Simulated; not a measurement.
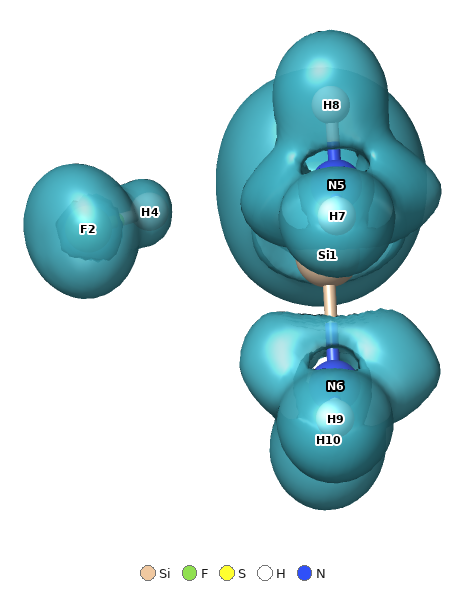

*H4N2SSi···HF. Isosurface of the ELF at 0.75 (cyan), seen at an oblique angle. Only the valence region is drawn (cores and ρ < 0.01 e/Å³ removed).*

The product side of a reaction path; geometry: PBE0-D4/def2-TZVP.

All numbers below come from an electronic-structure code, RKS PBE0-D4/def2-TZVPP.

```yaml
atoms:
  - { symbol: Si, position_ang: [-0.3329, 0.0492, 0.4545] }
  - { symbol: F, position_ang: [2.5635, -0.9273, -0.0504] }
  - { symbol: S, position_ang: [0.4427, -0.5058, 2.1659] }
  - { symbol: H, position_ang: [2.0834, -0.8819, 0.7609] }
  - { symbol: N, position_ang: [-0.2861, 1.6033, -0.1636] }
  - { symbol: N, position_ang: [-1.2051, -0.9422, -0.5729] }
  - { symbol: H, position_ang: [-0.6319, 1.8862, -1.0644] }
  - { symbol: H, position_ang: [0.2280, 2.3231, 0.3155] }
  - { symbol: H, position_ang: [-1.5576, -0.6826, -1.4781] }
  - { symbol: H, position_ang: [-1.3038, -1.9220, -0.3674] }
```

**Where are the electrons localised?**

The surface consists of one region on S in which the atom's valence shell and bonds are merged, one joined region spread over several atoms (F, H), in which their bonds and any lone pairs are merged and two joined regions spread over several atoms (H, N), in which their bonds and any lone pairs are merged.

Values along some short contacts:
S3···H4 (2.19 Å): the ELF dips to about 0.20 between them: by its geometry a hydrogen bond between the two molecules, with no shared pair. Si–N (1.67 Å): the ELF peaks at about 0.90 between the atoms: a short, strongly polar bond.

Cost: the PBE0-D4/def2-TZVPP run behind this (10 atoms in its input) took 2.9 s on 4 threads of Arm Neoverse V1. Command: `dft run in.yaml --threads 4 --pin off --events-out ev --progress --plain --max-ram 9574MiB`. The host was shared, and the program was a development build.
